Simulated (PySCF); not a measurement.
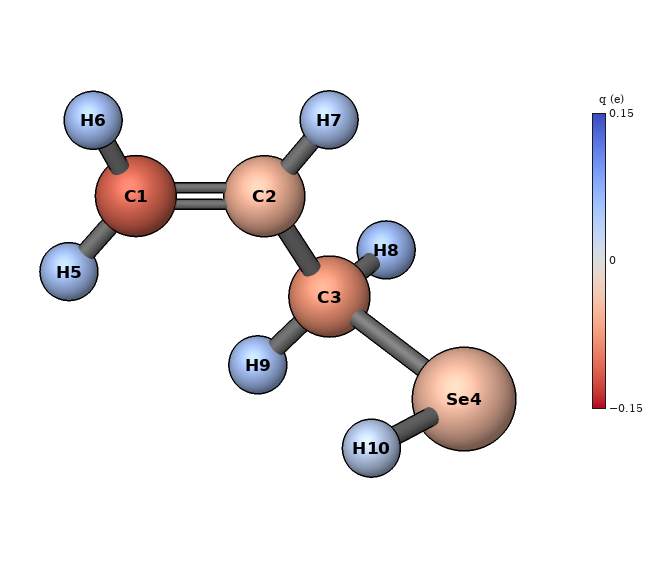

Atoms are coloured by their Hirshfeld charges. The computed structure is the end point of a PBE0-D3(BJ)/def2-SVP optimisation. No frequency run is at hand to confirm it as a minimum. Properties computed with PBE0/pcSseg-1 in acetone (IEF-PCM) (PySCF 2.14.0).

> Which atom carries the highest charge (most positive or least negative)?

H8 (0.06 e).

> And the lowest?

C1 (−0.11 e).

Give the Hirshfeld charges atom by atom.

```
atom  value (e)
  C1      −0.11
  C2      −0.05
  C3      −0.08
 Se4      −0.05
  H5       0.05
  H6       0.05
  H7       0.04
  H8       0.06
  H9       0.05
 H10       0.03
```

Cost: the PBE0/pcSseg-1 NMR shielding run behind this (10 atoms in its input) took 18 s of wall time on one thread (processor not recorded).
